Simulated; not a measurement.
Single-point calculation, with input and output: Cd2Si46C48 (part 1 of 2)

The run: single-point calculation of Cd2Si46C48 (defect cell, 96 atoms in the cell). Method and program: DFT, r2SCAN, PAW, plane waves.

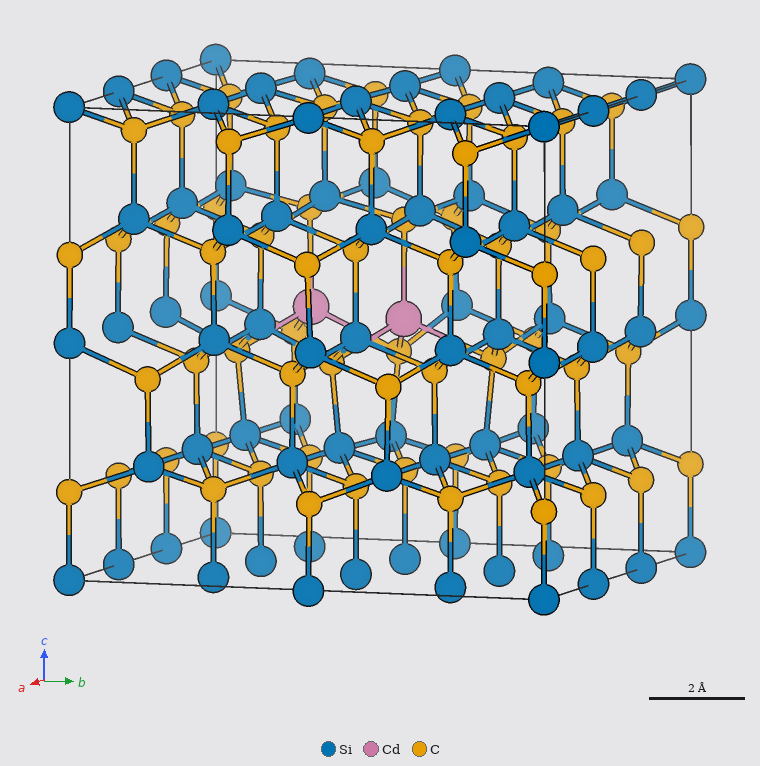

The input geometry (ball-and-stick view of the cell of the calculation, seen slightly off an axis). An atom can appear more than once, as a periodic image. Near neighbours in the periodic cell (some may lie outside the picture): Si has 4 C at 1.80 to 1.91 Å; Cd has 4 C at 2.09 to 2.17 Å; C has 4 Si at 1.85 to 1.91 Å; C has 1 Cd at 2.12 to 2.17 Å and 3 Si at 1.82 to 1.85 Å; C has 2 Cd at 2.09 to 2.10 Å and 2 Si at 1.80 to 1.82 Å.

Input:
```yaml
crystal:
  lattice:
    - [9.234204, 0.000000, 0.000000]
    - [0.000000, 10.662740, 0.000000]
    - [0.000000, 0.000000, 10.075947]
  atoms:
    - { symbol: Si, position: [0.998318, 0.999023, 0.500789] }
    - { symbol: Si, position: [0.336394, 0.997114, 0.500308] }
    - { symbol: Si, position: [0.994245, 0.505317, 0.501229] }
    - { symbol: Si, position: [0.668412, 0.999157, 0.501266] }
    - { symbol: Si, position: [0.503851, 0.247692, 0.501535] }
    - { symbol: Si, position: [0.163409, 0.752657, 0.500243] }
    - { symbol: Si, position: [0.833328, 0.252862, 0.501406] }
    - { symbol: Si, position: [0.667064, 0.499597, 0.500112] }
    - { symbol: Si, position: [0.501840, 0.749587, 0.501214] }
    - { symbol: Si, position: [0.830245, 0.749709, 0.499949] }
    - { symbol: Si, position: [0.997439, 0.165457, 0.246620] }
    - { symbol: Si, position: [0.336583, 0.164754, 0.247039] }
    - { symbol: Si, position: [0.161708, 0.418134, 0.238125] }
    - { symbol: Si, position: [0.998869, 0.667284, 0.248120] }
    - { symbol: Si, position: [0.667566, 0.166498, 0.250599] }
    - { symbol: Si, position: [0.502429, 0.414390, 0.247122] }
    - { symbol: Si, position: [0.332347, 0.668842, 0.247050] }
    - { symbol: Si, position: [0.166456, 0.916996, 0.249312] }
    - { symbol: Si, position: [0.832877, 0.416989, 0.248974] }
    - { symbol: Si, position: [0.665982, 0.666160, 0.249123] }
    - { symbol: Si, position: [0.501020, 0.916513, 0.251036] }
    - { symbol: Si, position: [0.833023, 0.916129, 0.249793] }
    - { symbol: Si, position: [0.167269, 0.082082, 0.754332] }
    - { symbol: Si, position: [0.000651, 0.333650, 0.753888] }
    - { symbol: Si, position: [0.500404, 0.082579, 0.750447] }
    - { symbol: Si, position: [0.335417, 0.332209, 0.759415] }
    - { symbol: Si, position: [0.166600, 0.584049, 0.753339] }
    - { symbol: Si, position: [0.999508, 0.833405, 0.749442] }
    - { symbol: Si, position: [0.834116, 0.083824, 0.750404] }
    - { symbol: Si, position: [0.667376, 0.333322, 0.750234] }
    - { symbol: Si, position: [0.502050, 0.583935, 0.755179] }
    - { symbol: Si, position: [0.333646, 0.832752, 0.749909] }
    - { symbol: Si, position: [0.833044, 0.583554, 0.749101] }
    - { symbol: Si, position: [0.666760, 0.833574, 0.750319] }
    - { symbol: Si, position: [0.999457, 0.998513, 0.000101] }
    - { symbol: Si, position: [0.333810, 0.997974, 0.000311] }
    - { symbol: Si, position: [0.166605, 0.248138, 0.997956] }
    - { symbol: Si, position: [0.996907, 0.501596, 0.997812] }
    - { symbol: Si, position: [0.667157, 0.000353, 0.000060] }
    - { symbol: Si, position: [0.501899, 0.248827, 0.000474] }
    - { symbol: Si, position: [0.334915, 0.500807, 0.998704] }
    - { symbol: Si, position: [0.165523, 0.750430, 0.999399] }
    - { symbol: Si, position: [0.832569, 0.250788, 0.999828] }
    - { symbol: Si, position: [0.667949, 0.500318, 0.999970] }
    - { symbol: Si, position: [0.501284, 0.750903, 0.000508] }
    - { symbol: Si, position: [0.832670, 0.749993, 0.999043] }
    - { symbol: Cd, position: [0.171425, 0.252709, 0.505718] }
    - { symbol: Cd, position: [0.332202, 0.497408, 0.506245] }
    - { symbol: C, position: [0.999141, 0.998460, 0.186290] }
    - { symbol: C, position: [0.334175, 0.997765, 0.186528] }
    - { symbol: C, position: [0.166472, 0.247869, 0.186010] }
    - { symbol: C, position: [0.994946, 0.502778, 0.181439] }
    - { symbol: C, position: [0.667093, 0.000081, 0.187657] }
    - { symbol: C, position: [0.502399, 0.248316, 0.185601] }
    - { symbol: C, position: [0.334337, 0.500715, 0.186820] }
    - { symbol: C, position: [0.164949, 0.750816, 0.185711] }
    - { symbol: C, position: [0.832193, 0.250824, 0.185918] }
    - { symbol: C, position: [0.667719, 0.500236, 0.185952] }
    - { symbol: C, position: [0.500700, 0.750819, 0.186816] }
    - { symbol: C, position: [0.832178, 0.750103, 0.186410] }
    - { symbol: C, position: [0.000289, 0.000255, 0.687736] }
    - { symbol: C, position: [0.333759, 0.999322, 0.687791] }
    - { symbol: C, position: [0.168583, 0.249274, 0.715594] }
    - { symbol: C, position: [0.000927, 0.500250, 0.687612] }
    - { symbol: C, position: [0.667614, 0.999995, 0.687841] }
    - { symbol: C, position: [0.500730, 0.249450, 0.688954] }
    - { symbol: C, position: [0.335568, 0.499710, 0.716332] }
    - { symbol: C, position: [0.166414, 0.749799, 0.687303] }
    - { symbol: C, position: [0.834878, 0.250622, 0.687946] }
    - { symbol: C, position: [0.666809, 0.499607, 0.687294] }
    - { symbol: C, position: [0.500513, 0.749251, 0.688245] }
    - { symbol: C, position: [0.832707, 0.750006, 0.686651] }
    - { symbol: C, position: [0.982049, 0.158275, 0.429354] }
    - { symbol: C, position: [0.357656, 0.154180, 0.428662] }
    - { symbol: C, position: [0.144177, 0.428916, 0.415714] }
    - { symbol: C, position: [0.997741, 0.670388, 0.436440] }
    - { symbol: C, position: [0.672427, 0.165016, 0.438375] }
    - { symbol: C, position: [0.522634, 0.403988, 0.428988] }
    - { symbol: C, position: [0.331676, 0.686273, 0.430223] }
    - { symbol: C, position: [0.166022, 0.919198, 0.437358] }
    - { symbol: C, position: [0.834328, 0.418056, 0.436975] }
    - { symbol: C, position: [0.665421, 0.665035, 0.437216] }
    - { symbol: C, position: [0.504476, 0.915100, 0.438829] }
    - { symbol: C, position: [0.833045, 0.914226, 0.437700] }
    - { symbol: C, position: [0.166778, 0.079233, 0.941693] }
    - { symbol: C, position: [0.998278, 0.334563, 0.940998] }
    - { symbol: C, position: [0.500128, 0.082345, 0.937982] }
    - { symbol: C, position: [0.336246, 0.332127, 0.946484] }
    - { symbol: C, position: [0.164937, 0.584017, 0.940727] }
    - { symbol: C, position: [0.998968, 0.832744, 0.936738] }
    - { symbol: C, position: [0.833779, 0.083853, 0.938200] }
    - { symbol: C, position: [0.666737, 0.333720, 0.937318] }
    - { symbol: C, position: [0.503535, 0.585078, 0.942176] }
    - { symbol: C, position: [0.333607, 0.831876, 0.937522] }
    - { symbol: C, position: [0.832040, 0.584385, 0.935337] }
    - { symbol: C, position: [0.667066, 0.834252, 0.937698] }
  symmetry: { detect: false }
kpoints:
  mp_grid: { grid: [1, 1, 1], shift: [0.25, 0.25, 0.25] }
hamiltonian:
  xc: r2scan
scf:
  occupations: { method: fermi_dirac, width: 0.01 }
output:
  forces: true
  eigenvalues: true
  populations: true
  eigenstates: { kpoints: [[0.25, 0.25, 0.25]], e_range: [-6.0, 6.0], localisation: true }
  write_density: true
  write_potential: true
  elf: true
  volumetric_format: npy
```

Run on 1 × NVIDIA H100 80GB HBM3, 4 threads of AMD EPYC, 45 GiB of memory available, shared host.

Run as:
```bash
dft run in.yaml --threads 4 --pin off --max-ram 42750MiB --runs-dir r --events-out ev --progress --plain --backend cuda --devices 0, --max-vram 37GiB
```

Log:
```
Pseudopotentials: kind: paw
Functional definition: r2SCAN
  parameter k0 = 0.174
  parameter k1 = 0.065
  parameter a1 = 4.9479
  exchange = r2scan_x(k0 = k0, k1 = k1, a1 = a1)
  correlation = r2scan_c
Crystal: 96 atoms, lattice volume = 992.097 Å³
Basis set: ecut = 500 eV, 25207 PW (Γ), exchange–correlation on 288×320×300 points (64 copies of the dense FFT grid, shifted against one another)
Bands: 304, of which v1, the nominal top of the filled ones, is band 208 counted from 1 (207 counted from 0)
Symmetry: 1 space group operations
k-points: 1
Non-local potential: Si, projectors of the file, l = 0: 2, l = 1: 2, l = 2: 2
Non-local potential: Cd, projectors of the file, l = 0: 3, l = 1: 2, l = 2: 2, l = 3: 1
Non-local potential: C, projectors of the file, l = 0: 2, l = 1: 2, l = 2: 1
PAW form: soft (Blöchl's): semilocal exchange-correlation on the pseudo side does not see the compensation charge
PAW frozen core: Si, regenerated for the run's functional (the file was generated under x = pbe(κ = 0.804, μ = 0.2195149727645171), c = pbe(β = 0.06672455060314922))
PAW frozen core: Cd, regenerated for the run's functional (the file was generated under x = pbe(κ = 0.804, μ = 0.2195149727645171), c = pbe(β = 0.06672455060314922))
PAW frozen core: C, regenerated for the run's functional (the file was generated under x = pbe(κ = 0.804, μ = 0.2195149727645171), c = pbe(β = 0.06672455060314922))
PAW one-centre angular grid: Si, 302 points (default); XC on 160 Gauss nodes
PAW one-centre angular grid: Cd, 590 points (default); XC on 160 Gauss nodes
PAW one-centre angular grid: C, 302 points (default); XC on 239 of its mesh's 2573 points in the sphere
Initial density: superposition of atomic densities (neutral atoms: chi_scale 0, normalization atom), corrected by the library's trained network
Initial wavefunctions: pseudopotential atomic-orbital guess
Functional: x = r2scan, c = r2scan; τ floored in thin density (d = 2e-4 eV/Å³)
SCF iter   1: F=—  HF=-58028.494200 eV  |F-HF|=—  |Δ(HF+E_count)|=         —  Δρ=1.21e-2  dr2=4.70e0  dr2_τ=9.36e0  ethr=1.77e-3  ⟨swp⟩=6.0  Hψ=1378  notcnv=0  defer=51
preconditioner: auto → Resta (q_TF=auto, 2.360 Å⁻¹)  ε∞=4.4  [insulator: Δε(μ)=0.340 eV  Ē_g=12.766 eV  σ=0.010 eV  W_gap=1.00  n_scr=224 (ndim 8)  ℏωp=23.6 eV  f_vac=0.000  D(μ)=0.00/eV (n_scr^D=0)  ε∞_Penn≈4.4]
SCF iter   2: F=—  HF=-58030.051183 eV  |F-HF|=—  |Δ(HF+E_count)|=    1.56e0  Δρ=9.60e-3  dr2=1.54e0  dr2_τ=1.60e-1  ethr=1.13e-3  ⟨swp⟩=4.0  Hψ=559  notcnv=0  defer=88
SCF iter   3: F=—  HF=-58029.920479 eV  |F-HF|=—  |Δ(HF+E_count)|=   1.31e-1  Δρ=4.99e-3  dr2=4.09e-1  dr2_τ=2.38e-2  ethr=3.70e-4  ⟨swp⟩=3.0  Hψ=274  notcnv=0  defer=88
SCF iter   4: F=—  HF=-58029.882504 eV  |F-HF|=—  |Δ(HF+E_count)|=   3.80e-2  Δρ=2.43e-3  dr2=9.15e-2  dr2_τ=5.60e-3  ethr=9.84e-5  ⟨swp⟩=3.0  Hψ=390  notcnv=0  defer=88
SCF iter   5: F=—  HF=-58029.878162 eV  |F-HF|=—  |Δ(HF+E_count)|=   4.34e-3  Δρ=1.85e-3  dr2=9.51e-2  dr2_τ=4.13e-3  ethr=2.20e-5  ⟨swp⟩=3.0  Hψ=407  notcnv=0  defer=88
SCF iter   6: F=—  HF=-58029.872152 eV  |F-HF|=—  |Δ(HF+E_count)|=   6.01e-3  Δρ=5.87e-4  dr2=7.91e-3  dr2_τ=7.78e-4  ethr=2.20e-5  ⟨swp⟩=2.0  Hψ=228  notcnv=0  defer=88
SCF iter   7: F=—  HF=-58029.873060 eV  |F-HF|=—  |Δ(HF+E_count)|=   9.08e-4  Δρ=2.40e-4  dr2=8.18e-4  dr2_τ=1.70e-5  ethr=1.90e-6  ⟨swp⟩=1.0  Hψ=216  notcnv=0  defer=88
SCF iter   8: F=—  HF=-58029.873009 eV  |F-HF|=—  |Δ(HF+E_count)|=   5.10e-5  Δρ=8.73e-5  dr2=1.16e-4  dr2_τ=5.80e-6  ethr=1.97e-7  ⟨swp⟩=2.0  Hψ=325  notcnv=0  defer=88
SCF iter   9: F=—  HF=-58029.873134 eV  |F-HF|=—  |Δ(HF+E_count)|=   1.25e-4  Δρ=2.87e-5  dr2=1.39e-5  dr2_τ=9.69e-7  ethr=2.78e-8  ⟨swp⟩=2.0  Hψ=380  notcnv=0  defer=88
SCF iter  10: F=—  HF=-58029.873889 eV  |F-HF|=—  |Δ(HF+E_count)|=   7.55e-4  Δρ=1.38e-5  dr2=3.26e-6  dr2_τ=2.97e-7  ethr=3.33e-9  ⟨swp⟩=3.0  Hψ=504  notcnv=0  defer=88
SCF iter  11: F=—  HF=-58029.873889 eV  |F-HF|=—  |Δ(HF+E_count)|=   8.45e-8  Δρ=3.66e-6  dr2=1.25e-7  dr2_τ=1.37e-8  ethr=7.83e-10  ⟨swp⟩=3.0  Hψ=427  notcnv=0  defer=88
SCF iter  12: F=-58029.873889 eV  HF=-58029.873889 eV  |F-HF|=2.30e-8  |Δ(HF+E_count)|=   2.98e-8  Δρ=1.54e-6  dr2=3.85e-8  dr2_τ=3.52e-9  ethr=2.40e-11  ⟨swp⟩=21.0  Hψ=2939  notcnv=0
SCF 1 converged in 12 iterations: F = -58029.873889 eV  dr2 = 3.85e-8
  greatest PAW one-centre occupation: 1.001 electrons in one spin orbital (limit 2), on the Cd atom at site 47 (counted from 0), in its partial waves of l = 0
```

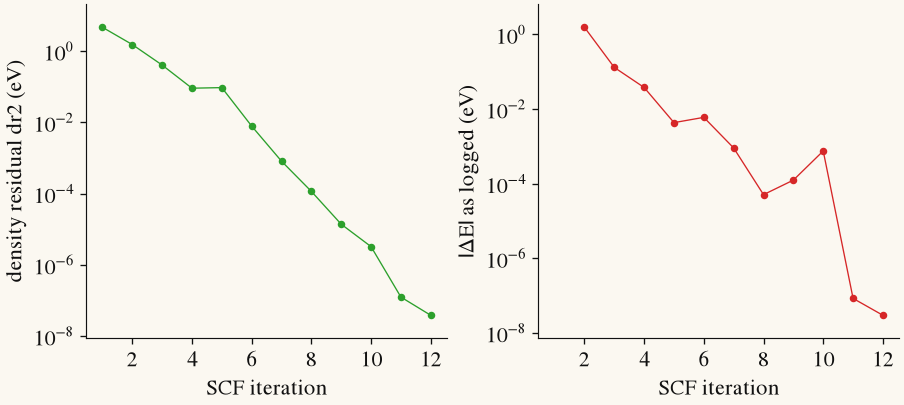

Convergence of the self-consistent field: density residual dr2 and size of the energy change against the SCF iteration. The residual falls almost steadily, with no more than small rises.

```
NSCF: frozen V_eff on 1 k-points
SCF converged after 12 iterations
Free energy (F): -58029.873889 eV
Harris-Foulkes:  -58029.873889 eV  (|F-HF|=2.30e-8)
Internal energy: -58029.873176 eV  (E = F + TS)
E sigma→0 (E₀):  -58029.873533 eV
Entropy (-TS):   -0.000713 eV (-0.007 meV/atom)
Fermi energy:    10.055356 eV
--- Per-component energies (eV) ---
  E_band       = 344.271721
  E_kinetic    = 7475.984226
  E_local      = -14972.272409  (includes V_loc(G=0)·N_el)
  E_nonlocal   = 2445.906990
  E_hartree    = 6369.748612
  E_xc         = -5106.337733
  E_vxc        = -6097.855274  (∫ρ·V_xc dr)
  E_paw        = -36941.945998  (= ΣΔE_a)
  E_vpaw       = -1545.765119  (= ΣTr[D̂ρ^β])
  E_aug_tail   = 0.000399  (compensation charges beyond the density's cutoff)
  E_vtau       = 298.777686  (kinetic-family band-sum trace: ∫τ·v_τ [+ j·A + Jᵃ·Aᵃ] dr)
  E_ewald      = -17295.122666
  E_core_change = -5.834598  (= ΣΔE_core)
  E_smearing   = -0.000713  (= −TS)
  E_closure    = -0.000000  (closes the sum)
  Σ components = -58029.873889   (vs F -58029.873889, Δ=0.00e0)
```

Timing: the r2SCAN single point behind this (96 atoms in its input) took 7.2 s on one NVIDIA H100 GPU, with 4 threads of AMD EPYC 7R13. The machine was shared, so the time is rough. The program was a development build.
